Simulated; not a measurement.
# Calculations on BSiH5ClF

### Relaxation

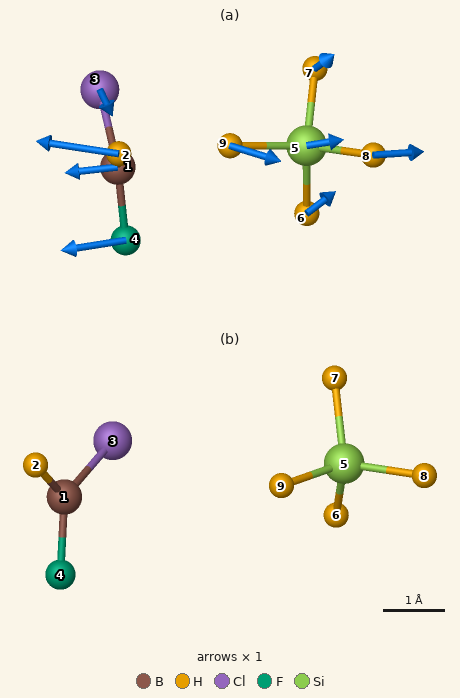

The structure of BSiH₅ClF before (top) and after (bottom) a relaxation, at one scale. The blue arrows give the displacements, at their true length.

The picture is a ball-and-stick view, seen at a tilt.

The run was meant to prepare an end point of a later path (reaction) calculation, from a guessed geometry; whether the relaxed structure still is that end point isn't judged here.

The calculation used RHF/def2-SVP.

Input
```yaml
crystal:
  periodic: [false, false, false]
  atoms:
    - { symbol: B, position_ang: [-0.040785, 0.40995, -0.091722] }
    - { symbol: H, position_ang: [0.005827, 0.80239, 1.025774] }
    - { symbol: Cl, position_ang: [1.378395, 0.471425, -1.133125] }
    - { symbol: F, position_ang: [-1.164476, -0.011144, -0.609021] }
    - { symbol: Si, position_ang: [0.537968, -2.445194, 1.145665] }
    - { symbol: H, position_ang: [-0.431216, -2.901242, 0.123601] }
    - { symbol: H, position_ang: [1.920855, -2.651664, 0.664341] }
    - { symbol: H, position_ang: [0.3278, -3.1931, 2.405922] }
    - { symbol: H, position_ang: [0.327133, -1.013222, 1.398364] }
basis:
  gaussian: { orbitals: def2-SVP }
hamiltonian:
  xc: hf
relax:
  f_tol: 0.03
  max_steps: 50
```

Launched with:
```bash
dft run input.yaml --threads 1 --pin off --max-ram 2048MiB --backend cpu --events-out ev --progress --plain --runs-dir out
```

### Describe what moved and what it gained.

H2 moves most after the best rigid fit: 1.42 Å. Largest moves by element: H 1.42 Å, F 1.13 Å, B 0.90 Å, Si 0.63 Å, Cl 0.51 Å. Among the contacts that change: Si5–H9 1.469 → 1.483 Å, B1–F4 1.307 → 1.302 Å, B1–H2 1.185 → 1.189 Å. Over 28 accepted moves (36 points after the start) the energy falls by 35.6 kJ/mol. The largest force component goes from 0.65 to 0.026 eV/Å. The line search rejected the trial steps at points 8, 9, 14, 16, 22, 25, 27, 32 of the run, counted from 0. The forces were under the threshold at step 10 (counted from 0), but the run went on from there.

Limits of the set-up: Hartree-Fock leaves out electron correlation.

### Relaxation

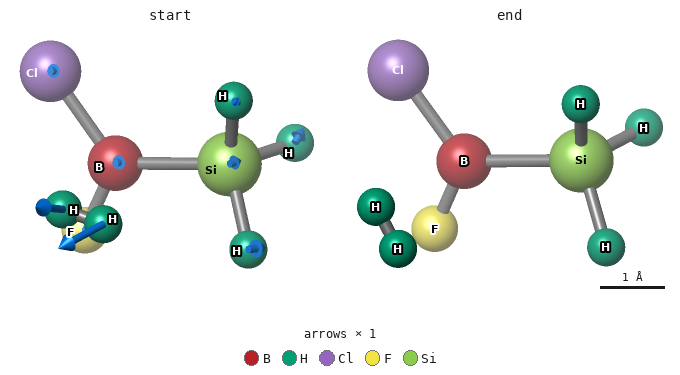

The structure of BSiH5ClF before (left) and after (right) a relaxation, at one scale. The blue arrows give the displacements, at their true length.

The picture is a ball-and-stick view, seen from a free direction.

The run was meant to prepare an end point of a later path (reaction) calculation, from a guessed geometry; whether the relaxed structure still is that end point isn't judged here.

Level of theory: RHF/def2-SVP. Set-up: no spin polarisation; force threshold 0.03 eV/Å; at most 50 steps.

Question: Summarise the run.

Answer: The energy falls by 24.0 kJ/mol in 17 accepted moves (22 points after the start). The largest force component goes from 1.3 to 0.012 eV/Å. The line search rejected the trial steps at points 8, 14, 17, 20, 21 of the run, counted from 0. The forces were under the threshold at step 7 (counted from 0), but the run went on from there. An H atom moves most after the best rigid fit: 1.00 Å. Largest moves by element: H 1.00 Å, F 0.27 Å, B 0.26 Å, Si 0.26 Å, Cl 0.25 Å. Some distances before and after: B–Si 1.983 → 2.049 Å, H–H 0.711 → 0.747 Å, B–Cl 1.774 → 1.769 Å.

Limits of the set-up: the start holds two separate molecules, 2.4 Å apart at their closest, whose relative position is a soft coordinate and is computed without a dispersion correction; Hartree-Fock leaves out electron correlation.

### Path

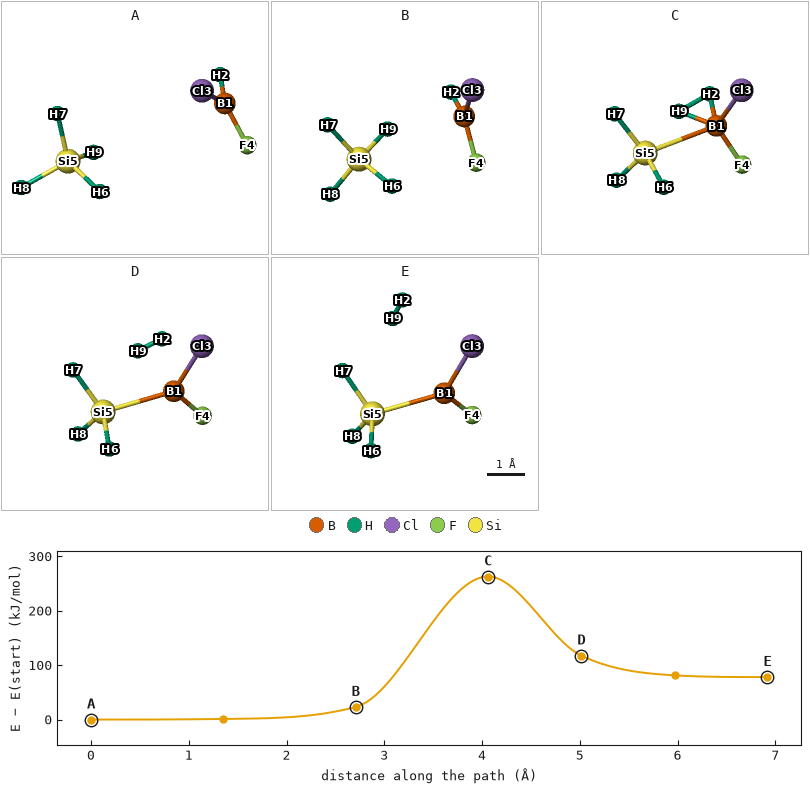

NEB run on BSiH5ClF, made up at the start of BHClF and SiH4. Images are numbered from 0 (start) to 6 (end). Frames A to E are images 0, 2, 3, 4, 6. The picture is a ball-and-stick view, seen from a free direction.

All numbers below come from an electronic-structure code, RHF/def2-SVP. Settings: 5 movable images; climbing image; force threshold 0.03 eV/Å; iteration limit 60; starting path through a guess of the saddle point.

### Describe the mechanism and the energy profile.

Breaking: B1–H2 (1.19 → 1.33 at the top → 3.50 Å), Si5–H9 (1.48 → 1.97 at the top → 3.93 Å). Forming: B1–Si5 (4.69 → 2.19 at the top → 2.05 Å), H2–H9 (4.11 → 1.03 at the top → 0.75 Å). Forward barrier 263.0 kJ/mol, backward barrier 184.8 kJ/mol, with image 3 at the top; the reaction energy is +78.1 kJ/mol. The band converged in 55 iterations. The largest component of the band force went from 5.7 to 0.027 eV/Å. The climbing image converged on the top of the path. Its vibrational analysis gives one imaginary mode (1436i cm⁻¹), as a transition state must have.

Limits of the set-up: the start holds two separate molecules, 3.8 Å apart at their closest, whose relative position is a soft coordinate and is computed without a dispersion correction; Hartree-Fock leaves out electron correlation.

Cost: 5.3 min on 1 thread of Arm Neoverse V2, on a shared host, peak memory 0.16 GiB.
